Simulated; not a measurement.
Run report: AsP, geometry relaxation (part 1 of 2)

AsP (slab, 4 atoms in the cell), computed with DFT PBE+D3(BJ), scalar-relativistic, plane waves, PAW, no spin polarisation.

The input holds or restrains some coordinates. Forces given for the steps count only the free coordinates.

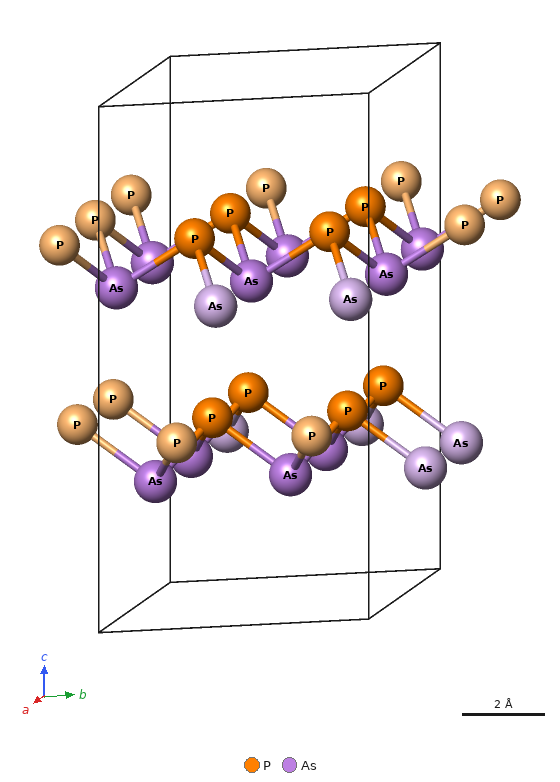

Fig. 1: The structure as given in the input (ball-and-stick view of the 2 × 2 repeat of the cell, with the vacuum cut short, seen slightly off an axis; neighbours outside the cell are drawn fainter). An atom can appear more than once, as a periodic image.

### Input
```yaml
crystal:
  lattice:
    - [3.4237194857, 0.0, 0.0]
    - [-1.7118597428, 2.96502805, 0.0]
    - [0.0, 0.0, 20.1478163936]
  atoms:
    - { symbol: P, position: [0.3333333333, 0.6666666667, 0.2890155755] }
    - { symbol: As, position: [0.6666666667, 0.3333333333, 0.2233492659] }
    - { symbol: P, position: [0.8333333333, 0.6666666667, 0.5261393822] }
    - { symbol: As, position: [0.5, 1.0, 0.460439407] }
basis:
  ecutwfc: 420
kpoints:
  mp_grid: { grid: [9, 9, 1] }
hamiltonian:
  xc: pbe
  dispersion: d3bj
scf:
  occupations: { method: gaussian, width: 0.05 }
output:
  forces: true
  eigenvalues: true
relax:
  adjacent_minimum: "off"
  f_tol: 0.003
  max_steps: 20
  constraints: [{ site: 1 }, { sites: [0, 2, 3], fix: xy }]
efield:
  axis: 3
  dipole_correction: true
  ramp_width: 0.04
```

Machine: 1 thread of Arm Neoverse V1, 24 GiB of memory available, shared host.

Command:
```bash
dft run input.yaml --threads 1 --pin off --max-ram 3072MiB --backend cpu --events-out ev --progress --plain --runs-dir out
```

### Log
```
Engine: dft, aarch64-unknown-linux-gnu
Pseudopotentials: kind: paw
Pseudopotential: P, paw, valence charge 5, recommended cutoff 420 eV (normal), P.paw
Pseudopotential: As, paw, valence charge 15, recommended cutoff 420 eV (normal), As.paw
Functional definition: PBE
  parameter kappa = 0.804
  parameter beta = 0.06672455060314922
  exchange = pbe_x(kappa = kappa, mu = beta*pi^2/3)
  correlation = pbe_c(beta = beta)
Crystal: 4 atoms, lattice volume = 204.529 Å³
Basis set: ecut = 420 eV, 3991 PW (Γ), exchange–correlation on 48×48×270 points (8 copies of the dense FFT grid, shifted against one another)
Bands: 24, of which v1, the nominal top of the filled ones, is band 20 counted from 1 (19 counted from 0)
Symmetry: 2 space group operations
Space group: Cm (ITA 8), of the structure as read, at distance tolerance 5.9e-5 Å
k-points: 25 of 81 (time reversal used)
Non-local potential: P, projectors of the file, l = 0: 2, l = 1: 2, l = 2: 2
Non-local potential: As, projectors of the file, l = 0: 2, l = 1: 2, l = 2: 3, l = 3: 1
PAW form: soft (Blöchl's): semilocal exchange-correlation on the pseudo side does not see the compensation charge
PAW one-centre angular grid: P, 110 points (default); XC on 64 Gauss nodes
PAW one-centre angular grid: As, 590 points (default); XC on 64 Gauss nodes
Initial density: superposition of atomic densities (neutral atoms: chi_scale 0, normalization atom), corrected by the library's trained network
Initial wavefunctions: pseudopotential atomic-orbital guess
Functional: x = pbe(κ = 0.804, μ = 0.2195149727645171), c = pbe(β = 0.06672455060314922)
SCF iter   1: F=—  HF=-11224.416204 eV  |F-HF|=—  |Δ(HF+E_count)|=         —  Δρ=1.58e-3  dr2=6.12e-2  ethr=1.77e-3  p=-0.005 e·Å  D=-3.99e-3 V/Å  ΔV_dip=0.08 eV  dr2_dipole=3.35e-2  V_vac-E_F(+/−)=4.76/4.68 eV  ⟨swp⟩=8.0  Hψ=3266  notcnv=0
efield: sawtooth ramp at fractional position 0.8547 (placed from the atoms, in the widest stretch of the axis that holds none; the zero of the levels goes with the place), width 0.0400; the density the first Hamiltonian is built on has a dipole p = -0.005 e·Å; the dipole correction subtracts the counter field D = -3.99e-3 V/Å, which shifts the + side's vacuum level by +0.08 eV against the − side's; the planar-averaged density in the ramp window peaks in size at 7.0e-5 e/Å³
preconditioner: auto → none  [insulator: Δε(μ)=1.130 eV  Ē_g=8.534 eV  σ=0.050 eV  W_gap=1.00  n_scr=12 (ndim 8)  ℏωp=11.6 eV  f_vac=0.520  D(μ)=0.00/eV (n_scr^D=0)  ε∞_Penn≈2.9]
SCF iter   2: F=—  HF=-11224.502916 eV  |F-HF|=—  |Δ(HF+E_count)|=   8.67e-2  Δρ=5.57e-3  dr2=6.50e-1  ethr=1.53e-4  p=-0.142 e·Å  D=-1.26e-1 V/Å  ΔV_dip=2.53 eV  dr2_dipole=3.21e-1  V_vac-E_F(+/−)=6.21/3.68 eV  ⟨swp⟩=4.4  Hψ=1388  notcnv=0
SCF iter   3: F=—  HF=-11224.405652 eV  |F-HF|=—  |Δ(HF+E_count)|=   9.73e-2  Δρ=9.72e-4  dr2=9.48e-3  ethr=1.53e-4  p=-0.039 e·Å  D=-3.43e-2 V/Å  ΔV_dip=0.69 eV  dr2_dipole=4.71e-3  V_vac-E_F(+/−)=5.16/4.47 eV  ⟨swp⟩=3.6  Hψ=1154  notcnv=0
SCF iter   4: F=—  HF=-11224.405331 eV  |F-HF|=—  |Δ(HF+E_count)|=   3.21e-4  Δρ=6.45e-4  dr2=7.05e-3  ethr=2.37e-5  p=-0.052 e·Å  D=-4.62e-2 V/Å  ΔV_dip=0.93 eV  dr2_dipole=8.36e-5  V_vac-E_F(+/−)=5.24/4.31 eV  ⟨swp⟩=2.0  Hψ=971  notcnv=0
SCF iter   5: F=—  HF=-11224.404555 eV  |F-HF|=—  |Δ(HF+E_count)|=   7.76e-4  Δρ=3.20e-4  dr2=3.13e-4  ethr=1.76e-5  p=-0.051 e·Å  D=-4.47e-2 V/Å  ΔV_dip=0.90 eV  dr2_dipole=1.77e-5  V_vac-E_F(+/−)=5.27/4.37 eV  ⟨swp⟩=2.0  Hψ=707  notcnv=0
SCF iter   6: F=—  HF=-11224.404693 eV  |F-HF|=—  |Δ(HF+E_count)|=   1.38e-4  Δρ=1.30e-4  dr2=3.07e-5  ethr=7.82e-7  p=-0.053 e·Å  D=-4.65e-2 V/Å  ΔV_dip=0.94 eV  dr2_dipole=1.45e-6  V_vac-E_F(+/−)=5.28/4.35 eV  ⟨swp⟩=2.0  Hψ=777  notcnv=0
SCF iter   7: F=—  HF=-11224.404711 eV  |F-HF|=—  |Δ(HF+E_count)|=   1.81e-5  Δρ=3.71e-5  dr2=3.37e-6  ethr=7.68e-8  p=-0.052 e·Å  D=-4.62e-2 V/Å  ΔV_dip=0.93 eV  dr2_dipole=7.70e-8  V_vac-E_F(+/−)=5.28/4.35 eV  ⟨swp⟩=2.3  Hψ=854  notcnv=0
SCF iter   8: F=—  HF=-11224.404715 eV  |F-HF|=—  |Δ(HF+E_count)|=   3.57e-6  Δρ=1.02e-5  dr2=2.58e-7  ethr=8.42e-9  p=-0.052 e·Å  D=-4.63e-2 V/Å  ΔV_dip=0.93 eV  dr2_dipole=3.42e-8  V_vac-E_F(+/−)=5.28/4.35 eV  ⟨swp⟩=2.0  Hψ=806  notcnv=0
SCF iter   9: F=-11224.404715 eV  HF=-11224.404715 eV  |F-HF|=3.86e-9  |Δ(HF+E_count)|=   1.47e-7  Δρ=1.92e-6  dr2=9.36e-9  ethr=5.62e-10  p=-0.052 e·Å  D=-4.64e-2 V/Å  ΔV_dip=0.93 eV  dr2_dipole=2.92e-9  V_vac-E_F(+/−)=5.28/4.35 eV  ⟨swp⟩=7.4  Hψ=2782  notcnv=0
SCF 1 converged in 9 iterations: F = -11224.404715 eV  dr2 = 9.36e-9
  greatest PAW one-centre occupation: 0.999 electrons in one spin orbital (limit 2), on the As atom at site 3 (counted from 0), in its partial waves of l = 2
relax step   1: F+E_penalty+E_count = -11224.40471516 eV  Δ(F+E_penalty+E_count) = +0.000e0 eV  max|allowed force component| = 2.661e-2 eV/Å  Δτ_max = 0.0000 Å  (9 SCF iters, dr2 threshold 2.25e-7 eV, accepted)
Initial density: handed on by an earlier stage of this run
Initial wavefunctions: those handed on with the density
iter 1 solved again at ethr=8.45e-5 eV; its pass at ethr=3.10e-3 eV (dr2=3.38e-2 eV) is discarded
SCF iter   1: F=—  HF=-11224.403984 eV  |F-HF|=—  |Δ(HF+E_count)|=         —  Δρ=6.02e-3  dr2=3.40e-2  ethr=8.45e-5  p=-0.052 e·Å  D=-4.64e-2 V/Å  ΔV_dip=0.93 eV  dr2_dipole=5.73e-4  V_vac-E_F(+/−)=5.32/4.39 eV  ⟨swp⟩=1.8  Hψ=3134  notcnv=0
efield: sawtooth ramp at fractional position 0.8547 (handed on by an earlier solve), width 0.0400; the density the first Hamiltonian is built on has a dipole p = -0.052 e·Å; the dipole correction subtracts the counter field D = -4.64e-2 V/Å, which shifts the + side's vacuum level by +0.93 eV against the − side's; the planar-averaged density in the ramp window peaks in size at 5.5e-7 e/Å³
preconditioner: auto → none  [insulator: Δε(μ)=1.162 eV  Ē_g=8.517 eV  σ=0.050 eV  W_gap=1.00  n_scr=12 (ndim 8)  ℏωp=11.6 eV  f_vac=0.510  D(μ)=0.00/eV (n_scr^D=0)  ε∞_Penn≈2.9]
SCF iter   2: F=—  HF=-11224.409672 eV  |F-HF|=—  |Δ(HF+E_count)|=   5.69e-3  Δρ=3.04e-3  dr2=3.96e-2  ethr=8.45e-5  p=-0.070 e·Å  D=-6.23e-2 V/Å  ΔV_dip=1.25 eV  dr2_dipole=8.20e-3  V_vac-E_F(+/−)=5.57/4.31 eV  ⟨swp⟩=3.6  Hψ=915  notcnv=0
SCF iter   3: F=—  HF=-11224.419264 eV  |F-HF|=—  |Δ(HF+E_count)|=   9.59e-3  Δρ=3.20e-3  dr2=9.77e-2  ethr=8.45e-5  p=-0.026 e·Å  D=-2.27e-2 V/Å  ΔV_dip=0.46 eV  dr2_dipole=2.51e-2  V_vac-E_F(+/−)=4.98/4.52 eV  ⟨swp⟩=3.5  Hψ=1061  notcnv=0  defer=1  recentre
SCF iter   4: F=—  HF=-11224.405549 eV  |F-HF|=—  |Δ(HF+E_count)|=   1.37e-2  Δρ=1.54e-3  dr2=1.99e-3  ethr=8.45e-5  p=-0.056 e·Å  D=-4.93e-2 V/Å  ΔV_dip=0.99 eV  dr2_dipole=1.08e-4  V_vac-E_F(+/−)=5.35/4.36 eV  ⟨swp⟩=3.5  Hψ=1006  notcnv=0
SCF iter   5: F=—  HF=-11224.406015 eV  |F-HF|=—  |Δ(HF+E_count)|=   4.67e-4  Δρ=3.22e-4  dr2=3.50e-4  ethr=4.98e-6  p=-0.052 e·Å  D=-4.60e-2 V/Å  ΔV_dip=0.93 eV  dr2_dipole=4.73e-5  V_vac-E_F(+/−)=5.32/4.40 eV  ⟨swp⟩=2.0  Hψ=859  notcnv=0
SCF iter   6: F=—  HF=-11224.405979 eV  |F-HF|=—  |Δ(HF+E_count)|=   3.66e-5  Δρ=7.14e-5  dr2=1.32e-5  ethr=8.75e-7  p=-0.053 e·Å  D=-4.73e-2 V/Å  ΔV_dip=0.95 eV  dr2_dipole=1.57e-6  V_vac-E_F(+/−)=5.33/4.38 eV  ⟨swp⟩=2.1  Hψ=785  notcnv=0
SCF iter   7: F=—  HF=-11224.405962 eV  |F-HF|=—  |Δ(HF+E_count)|=   1.66e-5  Δρ=2.62e-5  dr2=1.60e-6  ethr=3.30e-8  p=-0.053 e·Å  D=-4.69e-2 V/Å  ΔV_dip=0.94 eV  dr2_dipole=2.78e-7  V_vac-E_F(+/−)=5.33/4.38 eV  ⟨swp⟩=2.7  Hψ=847  notcnv=0
SCF iter   8: F=—  HF=-11224.405962 eV  |F-HF|=—  |Δ(HF+E_count)|=   9.63e-8  Δρ=8.23e-6  dr2=9.44e-8  ethr=4.00e-9  p=-0.053 e·Å  D=-4.70e-2 V/Å  ΔV_dip=0.95 eV  dr2_dipole=1.74e-9  V_vac-E_F(+/−)=5.33/4.38 eV  ⟨swp⟩=2.0  Hψ=805  notcnv=0
SCF iter   9: F=-11224.405962 eV  HF=-11224.405962 eV  |F-HF|=5.47e-9  |Δ(HF+E_count)|=   5.37e-8  Δρ=2.41e-6  dr2=6.87e-9  ethr=1.11e-10  p=-0.053 e·Å  D=-4.70e-2 V/Å  ΔV_dip=0.95 eV  dr2_dipole=8.13e-12  V_vac-E_F(+/−)=5.33/4.38 eV  ⟨swp⟩=6.4  Hψ=2594  notcnv=0
SCF 2 converged in 9 iterations: F = -11224.405962 eV  dr2 = 6.87e-9
relax step   2: F+E_penalty+E_count = -11224.40596237 eV  Δ(F+E_penalty+E_count) = -1.247e-3 eV  max|allowed force component| = 4.452e-2 eV/Å  Δτ_max = 0.1660 Å  (9 SCF iters, dr2 threshold 4.42e-8 eV, accepted)
SCF iter   1: F=—  HF=-11224.406281 eV  |F-HF|=—  |Δ(HF+E_count)|=         —  Δρ=1.80e-3  dr2=2.90e-3  ethr=7.10e-5  p=-0.053 e·Å  D=-4.70e-2 V/Å  ΔV_dip=0.95 eV  dr2_dipole=4.09e-5  V_vac-E_F(+/−)=5.32/4.37 eV  ⟨swp⟩=4.9  Hψ=1743  notcnv=0
efield: sawtooth ramp at fractional position 0.8547 (handed on by an earlier solve), width 0.0400; the density the first Hamiltonian is built on has a dipole p = -0.053 e·Å; the dipole correction subtracts the counter field D = -4.70e-2 V/Å, which shifts the + side's vacuum level by +0.95 eV against the − side's; the planar-averaged density in the ramp window peaks in size at 4.4e-7 e/Å³
preconditioner: auto → none  [insulator: Δε(μ)=1.113 eV  Ē_g=8.513 eV  σ=0.050 eV  W_gap=1.00  n_scr=12 (ndim 8)  ℏωp=11.6 eV  f_vac=0.513  D(μ)=0.00/eV (n_scr^D=0)  ε∞_Penn≈2.9]
SCF iter   2: F=—  HF=-11224.406674 eV  |F-HF|=—  |Δ(HF+E_count)|=   3.93e-4  Δρ=8.98e-4  dr2=2.93e-3  ethr=7.25e-6  p=-0.048 e·Å  D=-4.27e-2 V/Å  ΔV_dip=0.86 eV  dr2_dipole=5.90e-4  V_vac-E_F(+/−)=5.25/4.39 eV  ⟨swp⟩=2.0  Hψ=1009  notcnv=0
SCF iter   3: F=—  HF=-11224.407792 eV  |F-HF|=—  |Δ(HF+E_count)|=   1.12e-3  Δρ=9.52e-4  dr2=9.90e-3  ethr=7.25e-6  p=-0.062 e·Å  D=-5.45e-2 V/Å  ΔV_dip=1.10 eV  dr2_dipole=2.60e-3  V_vac-E_F(+/−)=5.42/4.33 eV  ⟨swp⟩=3.2  Hψ=882  notcnv=0  recentre
SCF iter   4: F=—  HF=-11224.406434 eV  |F-HF|=—  |Δ(HF+E_count)|=   1.36e-3  Δρ=2.37e-4  dr2=1.07e-4  ethr=7.25e-6  p=-0.052 e·Å  D=-4.60e-2 V/Å  ΔV_dip=0.93 eV  dr2_dipole=1.93e-5  V_vac-E_F(+/−)=5.31/4.38 eV  ⟨swp⟩=2.6  Hψ=805  notcnv=0
SCF iter   5: F=—  HF=-11224.406426 eV  |F-HF|=—  |Δ(HF+E_count)|=   8.62e-6  Δρ=9.91e-5  dr2=3.48e-5  ethr=2.68e-7  p=-0.053 e·Å  D=-4.71e-2 V/Å  ΔV_dip=0.95 eV  dr2_dipole=4.66e-6  V_vac-E_F(+/−)=5.31/4.36 eV  ⟨swp⟩=2.3  Hψ=849  notcnv=0
SCF iter   6: F=—  HF=-11224.406422 eV  |F-HF|=—  |Δ(HF+E_count)|=   3.50e-6  Δρ=3.45e-5  dr2=2.88e-6  ethr=8.71e-8  p=-0.053 e·Å  D=-4.69e-2 V/Å  ΔV_dip=0.94 eV  dr2_dipole=2.81e-7  V_vac-E_F(+/−)=5.31/4.37 eV  ⟨swp⟩=2.0  Hψ=697  notcnv=0
SCF iter   7: F=—  HF=-11224.406422 eV  |F-HF|=—  |Δ(HF+E_count)|=   2.66e-7  Δρ=8.11e-6  dr2=1.70e-7  ethr=7.19e-9  p=-0.053 e·Å  D=-4.68e-2 V/Å  ΔV_dip=0.94 eV  dr2_dipole=1.50e-8  V_vac-E_F(+/−)=5.31/4.37 eV  ⟨swp⟩=2.0  Hψ=835  notcnv=0
SCF iter   8: F=-11224.406422 eV  HF=-11224.406422 eV  |F-HF|=1.92e-9  |Δ(HF+E_count)|=   5.66e-9  Δρ=1.98e-6  dr2=4.88e-9  ethr=3.10e-10  p=-0.053 e·Å  D=-4.68e-2 V/Å  ΔV_dip=0.94 eV  dr2_dipole=1.29e-10  V_vac-E_F(+/−)=5.31/4.37 eV  ⟨swp⟩=7.5  Hψ=2550  notcnv=0
SCF 3 converged in 8 iterations: F = -11224.406422 eV  dr2 = 4.88e-9
relax step   3: F+E_penalty+E_count = -11224.40642204 eV  Δ(F+E_penalty+E_count) = -4.597e-4 eV  max|allowed force component| = 1.597e-3 eV/Å  Δτ_max = 0.0483 Å  (8 SCF iters, dr2 threshold 1.24e-7 eV, accepted)
iter 1 solved again at ethr=1.30e-11 eV; its pass at ethr=3.10e-3 eV (dr2=5.18e-9 eV) is discarded
```
